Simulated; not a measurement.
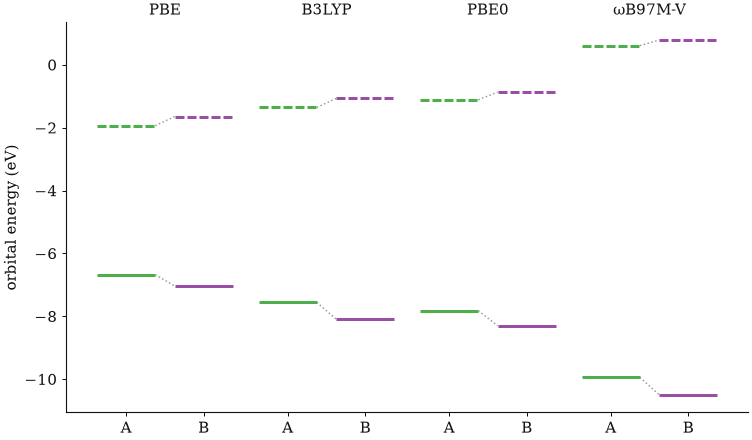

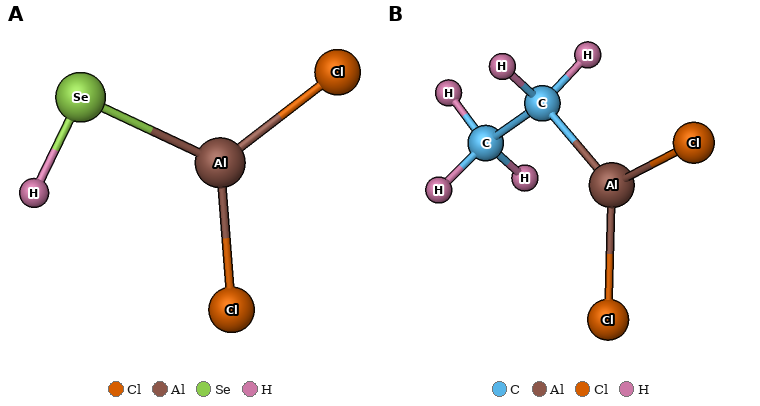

One change: A, AlHSeCl₂ (SMILES [Cl][Al]([Cl])[SeH]), becomes B, C₂H₅AlCl₂ (SMILES C[CH2][Al]([Cl])[Cl]). SeH on Al is replaced by C₂H₅. HOMO (solid) and LUMO (dashed) computed in def2-TZVPP at PBE0-D4/def2-TZVP geometries, both minima by their frequencies, gas phase. Empty levels above zero depend strongly on the basis.

**What does the change do to HOMO and LUMO?**

PBE: the HOMO falls by 0.36 eV, the LUMO rises by 0.29 eV, and the separation goes from 4.74 to 5.39 eV. B3LYP: the HOMO falls by 0.53 eV, the LUMO rises by 0.29 eV, and the separation goes from 6.20 to 7.02 eV. PBE0: the HOMO falls by 0.48 eV, the LUMO rises by 0.25 eV, and the separation goes from 6.71 to 7.44 eV. ωB97M-V: the HOMO falls by 0.55 eV, the LUMO rises by 0.18 eV, and the separation goes from 10.55 to 11.28 eV.

**Do the functionals agree on the effect?**

They agree on the direction for both levels; the HOMO shift lies between −0.55 and −0.36 eV and the LUMO shift between 0.18 and 0.29 eV, while the separations themselves differ by up to 5.9 eV between functionals.

Known limits of this run: one conformer of each flexible molecule.
